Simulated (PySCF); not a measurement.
# Pt⁺: excitation energies in def2-QZVPPD with ECP60

Wanted: the excitation energy of platinum, up a ladder of methods.

Method: unrestricted determinants in a Gaussian basis, no spin-orbit coupling in the energies. Code: PySCF 2.14.0.

**1. The system**

```
Element                                   : platinum (Z = 78)
Basis                                     : def2-QZVPPD with the def2 core potential (60 electrons) (7s5p4d4f2g, 88 functions)
Hamiltonian                               : scalar relativity through the core potential
State 1                                   : Pt⁺: [Xe] 4f14 5d8 6s1, high-spin 4F determinant (an excited configuration)
State 2                                   : Pt⁺: [Xe] 4f14 5d8 6s1, 6s spin antiparallel (an excited configuration)
State 3                                   : Pt⁺: [Xe] 4f14 5d8 6p1, one real determinant (an excited configuration)
Needed too, but not shown                 : Pt⁺ [Xe] 4f14 5d9 (2D)
Methods                                   : UHF, LDA, PBE, PBE0, r2SCAN, PBEsol, TPSSh, PW91, B3LYP, MP2
Core shells frozen in the correlated runs : valence: 5s2 5p6; valence and next inner shell: nothing (for Pt⁺)
```

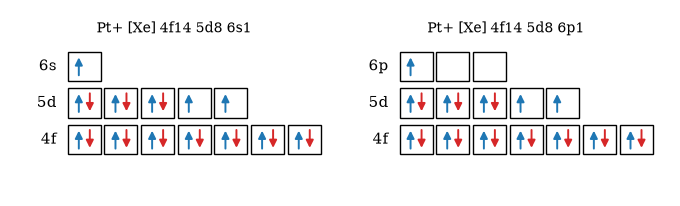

Outer shells as boxes.

One driver process ran all states and methods and kept the integrals in memory. Each run is shown as a PySCF script that sums up its settings (the driver passes frozen orbitals as a list and adds second-order terms of double hybrids); the logs are those of the runs themselves. The driver starts from symmetry-adapted Hartree-Fock orbitals, holds the occupation by maximum overlap and uses a logarithmic radial grid for functionals, so a plain start would take other cycles.

The integrals over 88 functions and the set-up took 0.41 s of CPU time.

**2. Pt⁺ [Xe] 4f14 5d8 6s1: the ladder of methods**

UHF:

Contents of input.py:

```python
from pyscf import gto, scf, dft, mp, cc
import basis_set_exchange as bse
txt = bse.get_basis("def2-QZVPPD", elements=["Pt"], fmt="nwchem", header=False)
cut = txt.index("\nECP")
mol = gto.M(atom="Pt 0 0 0", charge=1, spin=3, symmetry="D2h",
            basis=gto.basis.parse(txt[:cut]),
            ecp={"Pt": gto.basis.parse_ecp(txt[cut:])})
mf = scf.UHF(mol)
mf.irrep_nelec = {'Ag': (4, 1), 'B1g': (1, 1), 'B2g': (1, 1), 'B3g': (1, 1), 'B1u': (1, 1), 'B2u': (1, 1), 'B3u': (1, 1)}
mf.kernel()
```

The log of the run:

```text
damping factor = 0
level_shift factor = 0
DIIS = <class 'pyscf.scf.diis.CDIIS'>
diis_start_cycle = 1
diis_space = 10
diis_damp = 0
SCF conv_tol = 1e-09
SCF conv_tol_grad = None
number electrons alpha = 10  beta = 7
cycle= 1 E= -118.110649964492  delta_E= -0.00744  |g|= 0.0332  |ddm|= 0.0287
cycle= 2 E= -118.110910901839  delta_E= -0.000261  |g|= 0.00689  |ddm|= 0.00592
cycle= 3 E= -118.11092509338  delta_E= -1.42e-05  |g|= 0.000839  |ddm|= 0.00289
cycle= 4 E= -118.110925539005  delta_E= -4.46e-07  |g|= 0.000335  |ddm|= 0.000584
cycle= 5 E= -118.110925624442  delta_E= -8.54e-08  |g|= 3.81e-05  |ddm|= 0.000401
cycle= 6 E= -118.110925625633  delta_E= -1.19e-09  |g|= 4.84e-06  |ddm|= 4.12e-05
cycle= 7 E= -118.110925625656  delta_E= -2.21e-11  |g|= 3.17e-07  |ddm|= 1.08e-05
converged SCF energy = -118.110925625656  <S^2> = 3.7535464  2S+1 = 4.0017728
```

It used 1.3 s of CPU time after the integrals (shared host).

Orbital energies by shell (radii are means over both spins):

```tsv
shell	electrons	mean orbital energy (eV)	spread (eV)	rms radius (bohr)
5s α	1	-133.84	0	1.03
5s β	1	-130.55	0	1.03
5p α	3	-82.335	0	1.20
5p β	3	-78.028	0	1.20
5d α	5	-23.362	1.149	1.71
5d β	3	-21.310	0	1.71
6s α	1	-16.901	0	2.89
```

⟨S²⟩ = 3.754, ⟨L²⟩ = 12.05.

Energies and moments cover only the electrons outside the core potential. Spin-orbit coupling, absent here, splits the open shell strongly.

LDA:

Changes to input.py:

```diff
@@ -7,3 +7,3 @@
             ecp={"Pt": gto.basis.parse_ecp(txt[cut:])})
-mf = scf.UHF(mol)
+mf = dft.UKS(mol, xc="LDA,VWN")
 mf.irrep_nelec = {'Ag': (4, 1), 'B1g': (1, 1), 'B2g': (1, 1), 'B3g': (1, 1), 'B1u': (1, 1), 'B2u': (1, 1), 'B3u': (1, 1)}
```

The log of the run:

```text
damping factor = 0
level_shift factor = 0
DIIS = <class 'pyscf.scf.diis.CDIIS'>
diis_start_cycle = 1
diis_space = 10
diis_damp = 0
SCF conv_tol = 1e-09
SCF conv_tol_grad = None
number electrons alpha = 10  beta = 7
XC functionals = LDA,VWN
    P. A. M. Dirac.,  Math. Proc. Cambridge Philos. Soc. 26, 376 (1930)
    F. Bloch.,  Z. Phys. 57, 545 (1929)
    S. H. Vosko, L. Wilk, and M. Nusair.,  Can. J. Phys. 58, 1200 (1980)
cycle= 1 E= -118.6815392067  delta_E= -0.0102  |g|= 0.0851  |ddm|= 0.363
cycle= 2 E= -118.681316703334  delta_E= 0.000223  |g|= 0.0921  |ddm|= 0.156
cycle= 3 E= -118.684023353875  delta_E= -0.00271  |g|= 0.00169  |ddm|= 0.0739
cycle= 4 E= -118.684024581519  delta_E= -1.23e-06  |g|= 6.06e-05  |ddm|= 0.00208
cycle= 5 E= -118.68402458269  delta_E= -1.17e-09  |g|= 3.91e-07  |ddm|= 5.87e-05
cycle= 6 E= -118.68402458269  delta_E= -3.69e-13  |g|= 2.51e-08  |ddm|= 8.17e-07
converged SCF energy = -118.68402458269  <S^2> = 3.7502605  2S+1 = 4.0001303
```

CPU time 1 s on a shared host, the integrals not counted.

PBE:

Changes to input.py:

```diff
@@ -7,3 +7,3 @@
             ecp={"Pt": gto.basis.parse_ecp(txt[cut:])})
-mf = dft.UKS(mol, xc="LDA,VWN")
+mf = dft.UKS(mol, xc="PBE")
 mf.irrep_nelec = {'Ag': (4, 1), 'B1g': (1, 1), 'B2g': (1, 1), 'B3g': (1, 1), 'B1u': (1, 1), 'B2u': (1, 1), 'B3u': (1, 1)}
```

The log of the run:

```text
damping factor = 0
level_shift factor = 0
DIIS = <class 'pyscf.scf.diis.CDIIS'>
diis_start_cycle = 1
diis_space = 10
diis_damp = 0
SCF conv_tol = 1e-09
SCF conv_tol_grad = None
number electrons alpha = 10  beta = 7
XC functionals = PBE
    J. P. Perdew, K. Burke, and M. Ernzerhof.,  Phys. Rev. Lett. 77, 3865 (1996)
    J. P. Perdew, K. Burke, and M. Ernzerhof.,  Phys. Rev. Lett. 78, 1396 (1997)
    J. P. Perdew, K. Burke, and M. Ernzerhof.,  Phys. Rev. Lett. 77, 3865 (1996)
    J. P. Perdew, K. Burke, and M. Ernzerhof.,  Phys. Rev. Lett. 78, 1396 (1997)
cycle= 1 E= -118.932585633676  delta_E= -0.0104  |g|= 0.0313  |ddm|= 0.391
cycle= 2 E= -118.932573315117  delta_E= 1.23e-05  |g|= 0.0349  |ddm|= 0.0726
cycle= 3 E= -118.932970225732  delta_E= -0.000397  |g|= 0.0012  |ddm|= 0.0288
cycle= 4 E= -118.93297084718  delta_E= -6.21e-07  |g|= 0.000112  |ddm|= 0.00164
cycle= 5 E= -118.932970851995  delta_E= -4.82e-09  |g|= 1.72e-06  |ddm|= 0.000141
cycle= 6 E= -118.932970851996  delta_E= -1.15e-12  |g|= 3.98e-08  |ddm|= 1.74e-06
converged SCF energy = -118.932970851996  <S^2> = 3.7506289  2S+1 = 4.0003144
```

CPU time 1.4 s on a shared host, the integrals not counted.

PBE0:

Changes to input.py:

```diff
@@ -7,3 +7,3 @@
             ecp={"Pt": gto.basis.parse_ecp(txt[cut:])})
-mf = dft.UKS(mol, xc="PBE")
+mf = dft.UKS(mol, xc="PBE0")
 mf.irrep_nelec = {'Ag': (4, 1), 'B1g': (1, 1), 'B2g': (1, 1), 'B3g': (1, 1), 'B1u': (1, 1), 'B2u': (1, 1), 'B3u': (1, 1)}
```

The log of the run:

```text
damping factor = 0
level_shift factor = 0
DIIS = <class 'pyscf.scf.diis.CDIIS'>
diis_start_cycle = 1
diis_space = 10
diis_damp = 0
SCF conv_tol = 1e-09
SCF conv_tol_grad = None
number electrons alpha = 10  beta = 7
XC functionals = PBE0
    C. Adamo and V. Barone.,  J. Chem. Phys. 110, 6158 (1999)
    M. Ernzerhof and G. E. Scuseria.,  J. Chem. Phys. 110, 5029 (1999)
cycle= 1 E= -118.896243010318  delta_E= -0.00701  |g|= 0.0152  |ddm|= 0.297
cycle= 2 E= -118.896306896314  delta_E= -6.39e-05  |g|= 0.00914  |ddm|= 0.0538
cycle= 3 E= -118.896332179308  delta_E= -2.53e-05  |g|= 0.00175  |ddm|= 0.00714
cycle= 4 E= -118.896333114527  delta_E= -9.35e-07  |g|= 5.5e-05  |ddm|= 0.0031
cycle= 5 E= -118.896333115908  delta_E= -1.38e-09  |g|= 6.65e-06  |ddm|= 0.000114
cycle= 6 E= -118.896333115927  delta_E= -1.88e-11  |g|= 3.45e-07  |ddm|= 6.8e-06
converged SCF energy = -118.896333115927  <S^2> = 3.7510582  2S+1 = 4.0005291
```

It used 1.9 s of CPU time after the integrals (shared host).

r2SCAN:

Changes to input.py:

```diff
@@ -7,3 +7,3 @@
             ecp={"Pt": gto.basis.parse_ecp(txt[cut:])})
-mf = dft.UKS(mol, xc="PBE0")
+mf = dft.UKS(mol, xc="R2SCAN")
 mf.irrep_nelec = {'Ag': (4, 1), 'B1g': (1, 1), 'B2g': (1, 1), 'B3g': (1, 1), 'B1u': (1, 1), 'B2u': (1, 1), 'B3u': (1, 1)}
```

The log of the run:

```text
damping factor = 0
level_shift factor = 0
DIIS = <class 'pyscf.scf.diis.CDIIS'>
diis_start_cycle = 1
diis_space = 10
diis_damp = 0
SCF conv_tol = 1e-09
SCF conv_tol_grad = None
number electrons alpha = 10  beta = 7
XC functionals = R2SCAN
    J. W. Furness, A. D. Kaplan, J. Ning, J. P. Perdew, and J. Sun.,  J. Phys. Chem. Lett. 11, 8208-8215 (2020)
    J. W. Furness, A. D. Kaplan, J. Ning, J. P. Perdew, and J. Sun.,  J. Phys. Chem. Lett. 11, 9248-9248 (2020)
    J. W. Furness, A. D. Kaplan, J. Ning, J. P. Perdew, and J. Sun.,  J. Phys. Chem. Lett. 11, 8208-8215 (2020)
    J. W. Furness, A. D. Kaplan, J. Ning, J. P. Perdew, and J. Sun.,  J. Phys. Chem. Lett. 11, 9248-9248 (2020)
cycle= 1 E= -118.952678647849  delta_E= -0.00941  |g|= 0.0123  |ddm|= 0.38
cycle= 2 E= -118.952750925956  delta_E= -7.23e-05  |g|= 0.007  |ddm|= 0.059
cycle= 3 E= -118.952765463978  delta_E= -1.45e-05  |g|= 0.00256  |ddm|= 0.00608
cycle= 4 E= -118.952767515882  delta_E= -2.05e-06  |g|= 0.000152  |ddm|= 0.00459
cycle= 5 E= -118.952767524908  delta_E= -9.03e-09  |g|= 1.61e-05  |ddm|= 0.00033
cycle= 6 E= -118.95276752501  delta_E= -1.02e-10  |g|= 3.54e-07  |ddm|= 1.65e-05
converged SCF energy = -118.95276752501  <S^2> = 3.7515727  2S+1 = 4.0007862
```

It used 3.7 s of CPU time after the integrals (shared host).

PBEsol:

Changes to input.py:

```diff
@@ -7,3 +7,3 @@
             ecp={"Pt": gto.basis.parse_ecp(txt[cut:])})
-mf = dft.UKS(mol, xc="R2SCAN")
+mf = dft.UKS(mol, xc="PBEsol")
 mf.irrep_nelec = {'Ag': (4, 1), 'B1g': (1, 1), 'B2g': (1, 1), 'B3g': (1, 1), 'B1u': (1, 1), 'B2u': (1, 1), 'B3u': (1, 1)}
```

The log of the run:

```text
damping factor = 0
level_shift factor = 0
DIIS = <class 'pyscf.scf.diis.CDIIS'>
diis_start_cycle = 1
diis_space = 10
diis_damp = 0
SCF conv_tol = 1e-09
SCF conv_tol_grad = None
number electrons alpha = 10  beta = 7
XC functionals = PBEsol
    J. P. Perdew, A. Ruzsinszky, G. I. Csonka, O. A. Vydrov, G. E. Scuseria, L. A. Constantin, X. Zhou, and K. Burke.,  Phys. Rev. Lett. 100, 136406 (2008)
    J. P. Perdew, A. Ruzsinszky, G. I. Csonka, O. A. Vydrov, G. E. Scuseria, L. A. Constantin, X. Zhou, and K. Burke.,  Phys. Rev. Lett. 100, 136406 (2008)
cycle= 1 E= -118.767917665122  delta_E= -0.0106  |g|= 0.0551  |ddm|= 0.405
cycle= 2 E= -118.767867261665  delta_E= 5.04e-05  |g|= 0.0591  |ddm|= 0.11
cycle= 3 E= -118.768980789164  delta_E= -0.00111  |g|= 0.00119  |ddm|= 0.0474
cycle= 4 E= -118.768981384821  delta_E= -5.96e-07  |g|= 0.000104  |ddm|= 0.00128
cycle= 5 E= -118.768981388828  delta_E= -4.01e-09  |g|= 1.8e-06  |ddm|= 0.000137
cycle= 6 E= -118.76898138883  delta_E= -1.78e-12  |g|= 4.13e-08  |ddm|= 1.86e-06
converged SCF energy = -118.76898138883  <S^2> = 3.7505583  2S+1 = 4.0002791
```

CPU time 1.4 s on a shared host, the integrals not counted.

TPSSh:

Changes to input.py:

```diff
@@ -7,3 +7,3 @@
             ecp={"Pt": gto.basis.parse_ecp(txt[cut:])})
-mf = dft.UKS(mol, xc="PBEsol")
+mf = dft.UKS(mol, xc="TPSSH")
 mf.irrep_nelec = {'Ag': (4, 1), 'B1g': (1, 1), 'B2g': (1, 1), 'B3g': (1, 1), 'B1u': (1, 1), 'B2u': (1, 1), 'B3u': (1, 1)}
```

The log of the run:

```text
damping factor = 0
level_shift factor = 0
DIIS = <class 'pyscf.scf.diis.CDIIS'>
diis_start_cycle = 1
diis_space = 10
diis_damp = 0
SCF conv_tol = 1e-09
SCF conv_tol_grad = None
number electrons alpha = 10  beta = 7
XC functionals = TPSSH
    V. N. Staroverov, G. E. Scuseria, J. Tao, and J. P. Perdew.,  J. Chem. Phys. 119, 12129 (2003)
cycle= 1 E= -118.872289745546  delta_E= -0.00873  |g|= 0.0219  |ddm|= 0.36
cycle= 2 E= -118.872342705656  delta_E= -5.3e-05  |g|= 0.0191  |ddm|= 0.0627
cycle= 3 E= -118.872457121025  delta_E= -0.000114  |g|= 0.000797  |ddm|= 0.0156
cycle= 4 E= -118.87245728537  delta_E= -1.64e-07  |g|= 0.000112  |ddm|= 0.00117
cycle= 5 E= -118.872457290192  delta_E= -4.82e-09  |g|= 8.93e-06  |ddm|= 0.000109
cycle= 6 E= -118.872457290222  delta_E= -2.99e-11  |g|= 1.69e-07  |ddm|= 1.19e-05
converged SCF energy = -118.872457290222  <S^2> = 3.7511376  2S+1 = 4.0005688
```

CPU time 4.3 s on a shared host, the integrals not counted.

PW91:

Changes to input.py:

```diff
@@ -7,3 +7,3 @@
             ecp={"Pt": gto.basis.parse_ecp(txt[cut:])})
-mf = dft.UKS(mol, xc="TPSSH")
+mf = dft.UKS(mol, xc="PW91,PW91")
 mf.irrep_nelec = {'Ag': (4, 1), 'B1g': (1, 1), 'B2g': (1, 1), 'B3g': (1, 1), 'B1u': (1, 1), 'B2u': (1, 1), 'B3u': (1, 1)}
```

The log of the run:

```text
damping factor = 0
level_shift factor = 0
DIIS = <class 'pyscf.scf.diis.CDIIS'>
diis_start_cycle = 1
diis_space = 10
diis_damp = 0
SCF conv_tol = 1e-09
SCF conv_tol_grad = None
number electrons alpha = 10  beta = 7
XC functionals = PW91,PW91
    J. P. Perdew. In P. Ziesche and H. Eschrig, editors, Proceedings of the 75. WE-Heraeus-Seminar and 21st Annual International Symposium on Electronic Structure of Solids, 11. Berlin, 1991. Akademie Verlag.
    J. P. Perdew, J. A. Chevary, S. H. Vosko, K. A. Jackson, M. R. Pederson, D. J. Singh, and C. Fiolhais.,  Phys. Rev. B 46, 6671 (1992)
    J. P. Perdew, J. A. Chevary, S. H. Vosko, K. A. Jackson, M. R. Pederson, D. J. Singh, and C. Fiolhais.,  Phys. Rev. B 48, 4978 (1993)
    J. P. Perdew. In P. Ziesche and H. Eschrig, editors, Proceedings of the 75. WE-Heraeus-Seminar and 21st Annual International Symposium on Electronic Structure of Solids, 11. Berlin, 1991. Akademie Verlag.
    J. P. Perdew, J. A. Chevary, S. H. Vosko, K. A. Jackson, M. R. Pederson, D. J. Singh, and C. Fiolhais.,  Phys. Rev. B 46, 6671 (1992)
    J. P. Perdew, J. A. Chevary, S. H. Vosko, K. A. Jackson, M. R. Pederson, D. J. Singh, and C. Fiolhais.,  Phys. Rev. B 48, 4978 (1993)
cycle= 1 E= -118.985822525139  delta_E= -0.0107  |g|= 0.0288  |ddm|= 0.415
cycle= 2 E= -118.985810781003  delta_E= 1.17e-05  |g|= 0.0325  |ddm|= 0.0682
cycle= 3 E= -118.986156756191  delta_E= -0.000346  |g|= 0.00124  |ddm|= 0.0265
cycle= 4 E= -118.986157418088  delta_E= -6.62e-07  |g|= 0.000111  |ddm|= 0.00167
cycle= 5 E= -118.986157423029  delta_E= -4.94e-09  |g|= 2.05e-06  |ddm|= 0.000156
cycle= 6 E= -118.986157423031  delta_E= -1.82e-12  |g|= 5.91e-08  |ddm|= 2.79e-06
converged SCF energy = -118.986157423031  <S^2> = 3.7506699  2S+1 = 4.000335
```

CPU time 1.4 s on a shared host, the integrals not counted.

B3LYP:

Changes to input.py:

```diff
@@ -7,3 +7,3 @@
             ecp={"Pt": gto.basis.parse_ecp(txt[cut:])})
-mf = dft.UKS(mol, xc="PW91,PW91")
+mf = dft.UKS(mol, xc="B3LYP")
 mf.irrep_nelec = {'Ag': (4, 1), 'B1g': (1, 1), 'B2g': (1, 1), 'B3g': (1, 1), 'B1u': (1, 1), 'B2u': (1, 1), 'B3u': (1, 1)}
```

The log of the run:

```text
damping factor = 0
level_shift factor = 0
DIIS = <class 'pyscf.scf.diis.CDIIS'>
diis_start_cycle = 1
diis_space = 10
diis_damp = 0
SCF conv_tol = 1e-09
SCF conv_tol_grad = None
number electrons alpha = 10  beta = 7
XC functionals = B3LYP
    P. J. Stephens, F. J. Devlin, C. F. Chabalowski, and M. J. Frisch.,  J. Phys. Chem. 98, 11623 (1994)
cycle= 1 E= -118.944028975088  delta_E= -0.0082  |g|= 0.0194  |ddm|= 0.284
cycle= 2 E= -118.944091759981  delta_E= -6.28e-05  |g|= 0.0167  |ddm|= 0.0624
cycle= 3 E= -118.944179099789  delta_E= -8.73e-05  |g|= 0.000537  |ddm|= 0.0128
cycle= 4 E= -118.94417919909  delta_E= -9.93e-08  |g|= 0.000122  |ddm|= 0.00152
cycle= 5 E= -118.944179204311  delta_E= -5.22e-09  |g|= 2.49e-06  |ddm|= 0.00018
cycle= 6 E= -118.944179204314  delta_E= -2.84e-12  |g|= 1.07e-07  |ddm|= 2.92e-06
converged SCF energy = -118.944179204314  <S^2> = 3.7508033  2S+1 = 4.0004016
```

CPU time 1.9 s on a shared host, the integrals not counted.

**3. Pt⁺ [Xe] 4f14 5d8 6s1, continued**

MP2 (valence):

input.py: that of step 2 with these lines changed.

```diff
@@ -7,4 +7,5 @@
             ecp={"Pt": gto.basis.parse_ecp(txt[cut:])})
-mf = dft.UKS(mol, xc="B3LYP")
+mf = scf.UHF(mol)
 mf.irrep_nelec = {'Ag': (4, 1), 'B1g': (1, 1), 'B2g': (1, 1), 'B3g': (1, 1), 'B1u': (1, 1), 'B2u': (1, 1), 'B3u': (1, 1)}
 mf.kernel()
+mp.UMP2(mf, frozen=4).kernel()
```

The driver printed no log here.

CPU time 0.42 s on a shared host, the integrals not counted.

With 9 electrons correlated, the MP2 correlation energy is -0.24812 hartree (-0.09432 same spin, -0.15380 opposite spin); the SCS form gives -0.21600. Largest pairs of shells: 5d-5d -0.2033, 5d-6s -0.0448, 6s-6s 0.0000.

MP2 (valence and next inner shell):

Changes to input.py:

```diff
@@ -10,2 +10,2 @@
 mf.kernel()
-mp.UMP2(mf, frozen=4).kernel()
+mp.UMP2(mf, frozen=0).kernel()
```

This step left no log, only its results.

CPU time 0.63 s on a shared host, the integrals not counted.

With 17 electrons correlated, the MP2 correlation energy is -0.52315 hartree (-0.16902 same spin, -0.35413 opposite spin); the SCS form gives -0.48130. Largest pairs of shells: 5d-5d -0.2033, 5p-5d -0.1599, 5p-5p -0.0523, 5d-6s -0.0448, 5s-5p -0.0249.

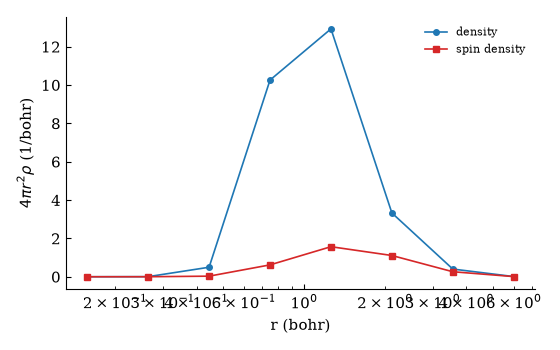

Radial density 4πr²ρ of Pt⁺ at UHF, the electrons outside the core potential, at 8 stored radii joined by straight lines.

(Part 1 of 3 ends here.)
